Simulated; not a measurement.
Related calculations, starting from WO2 (2H monolayer).

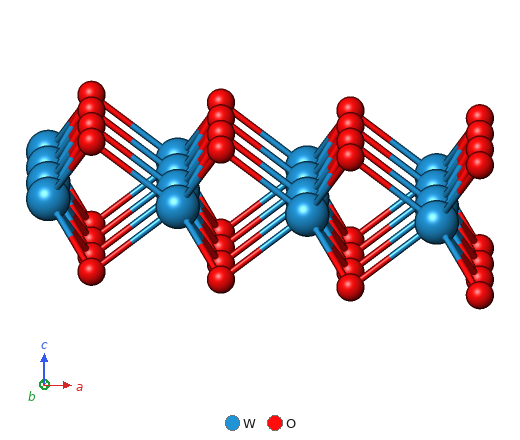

The structure (tungsten blue, oxygen red). 4×4×1 cells are drawn.

The cell holds 3 atoms: 1 W and 2 O. Its edges and angles: a = 2.808 Å, b = 2.808 Å, c = 28.100 Å, α = 90.0°, β = 90.0°, γ = 120.0°. Vacuum lies along c.

```xyz
3
Lattice="2.8080 0.0000 0.0000 -1.4040 2.4318 0.0000 0.0000 0.0000 28.1000" Properties=species:S:1:pos:R:3
W     0.0000    1.6212   14.0500
O     1.4040    0.8106   15.2777
O     1.4040    0.8106   12.8223
```

The structure was relaxed with PBEsol. The runs that relaxed it are not among those shown. Spin-orbit coupling is left out unless a run names it.

G0W0 on PBEsol, 6×6×1 mesh, PAW set soft_1 files, bands and screening cutoff raised together. Program: an electronic-structure code.

```csv
run,1000 / bands,G0W0 gap (eV)
"696 bands, 135 eV",1.437,2.559
"185 bands, 54 eV",5.405,2.562
"74 bands, 27 eV",13.51,2.751
```

Fit the values against 1000 / bands by a straight line and predict the withheld run, 385 bands, 90 eV (1000 / bands = 2.597). How good is the prediction?

Least squares: the means are x = 6.785 and y = 2.624 eV; Σ(x − x̄)(y − ȳ) = 1.286 and Σ(x − x̄)² = 75.78, so the slope is 0.01697.

G0W0: 2.509 +0.01697 x eV, with an r.m.s. residual of 0.028 eV. It predicts 2.553 eV; the run gave 2.537 eV, a miss of −0.016 eV, 7 % of the range of the series.

With all rows in place the slope between neighbours lies between -0.01886 and +0.02335, so the series is no line and its intercept is not to be trusted.

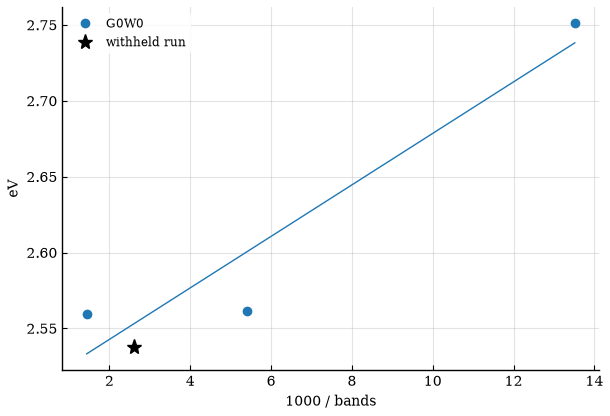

The fit and the withheld run.

Limits: not at the basis limit; coarse mesh for a sheet; no spin-orbit coupling.

[Paths, hosts, dates, memory and timing lines, banners, echoed tables and standing remarks are left out of the program output.]

Wall times in the study that this comes from, which may hold more runs than are used here (G0W0, PBEsol, WO2, 3 atoms, k-mesh 6×6×1, cutoff 420 eV, contour deformation), all on 4 threads of Arm Neoverse N1, shared host:

| empty bands | screening cutoff | wall time |
| --- | --- | --- |
| 372 | 90 eV | 3.5 min |
| 172 | 54 eV | 54 s |
| 61 | 27 eV | 16 s |
| 683 | 135 eV | 14 min |

[Logs are printed without paths, hosts, clocks, repeated set-up lines and the standing remarks that a program may print on its own settings, such as how far it seeks lower states.]

[Runs of the session that timed out or met a known fault of the program may be left out.]

[Cells called generated may have been cut or substituted from an entry of the Crystallography Open Database or the Materials Project.]

[Hosts, paths, dates, database ids (printed as entryN), source tags and the programs' standing remarks are cut or masked in the printed files.]
